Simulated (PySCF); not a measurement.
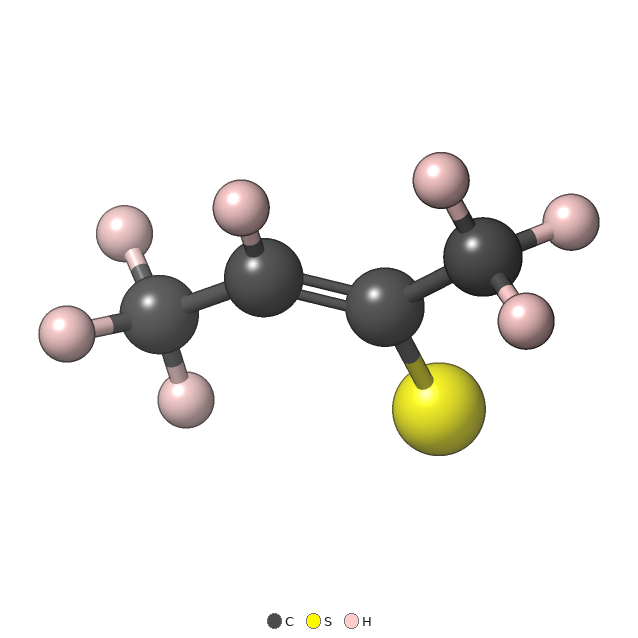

Charge −1, singlet. Geometry: a frame of a GFN2-xTB molecular-dynamics simulation, not a minimum. Properties computed with PBE0/def2-SVPD, gas phase (PySCF 2.14.0).

**Give the HOMO energy (Kohn–Sham orbital) at this level.**

−0.22 eV.

**Estimate the mean static polarisability.**

96.1 bohr³.

Time and hardware: the TDDFT PBE0/def2-SVPD run behind this (12 atoms in its input) took 16 s of wall time on one thread of AMD EPYC 7R43, with a peak memory of 0.71 GiB. The host was shared with other jobs, which can slow a run.
